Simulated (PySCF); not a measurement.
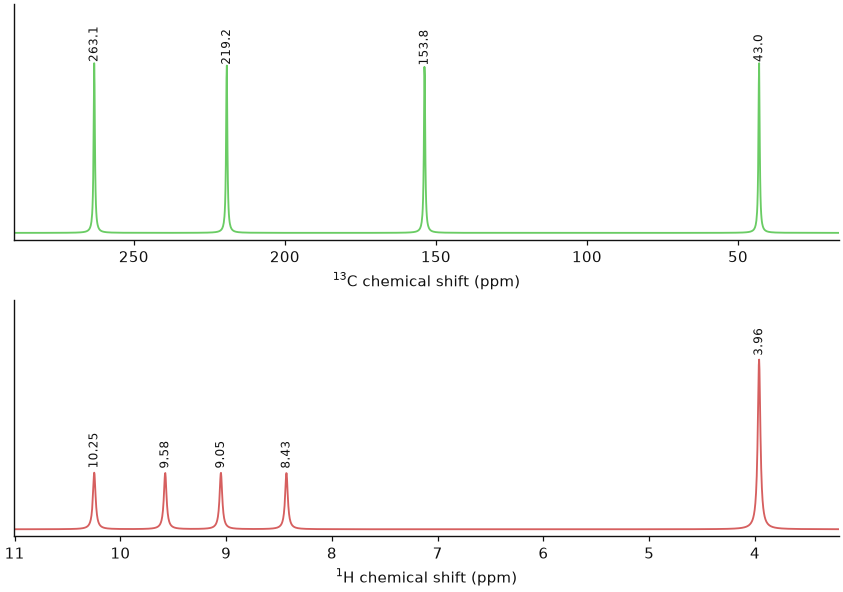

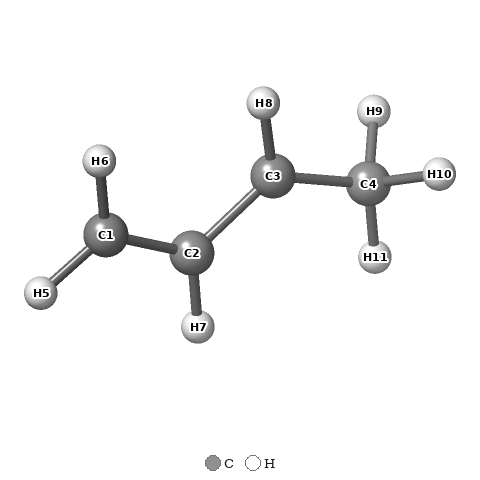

Spectrum and numbered structure of C₄H₇⁺, SMILES C=C[CH+]C. GIAO shifts, PBE0/pcSseg-1 (IEF-PCM chloroform) in PySCF 2.14.0, at a PBE0-D3(BJ)/def2-SVP geometry (no frequency check), against TMS for ¹³C and TMS for ¹H computed at the same level. fully decoupled, line heights follow the number of nuclei, widths are arbitrary (no quadrupolar broadening); values of one conformer, averaged over methyl-type rotors and exact or near symmetry; other conformers aren't averaged in.

Question: Which ¹³C nuclei are the least shielded, and which the most?

Answer: Least shielded: C3 at 263.1 ppm. Most shielded: C4 at 43.0 ppm.

Question: Which atoms give which ¹H line?

Answer:
```
δ (ppm)  nuclei         atoms
  10.25       1            H8
   9.58       1            H5
   9.05       1            H6
   8.43       1            H7
   3.96       3  H9, H10, H11
```

Cost: the PBE0/pcSseg-1 NMR shielding run behind this (11 atoms in its input) took 6 s (wall time) on one thread of AMD EPYC 7B13, with a peak memory of 0.51 GiB. The host was shared with other jobs.
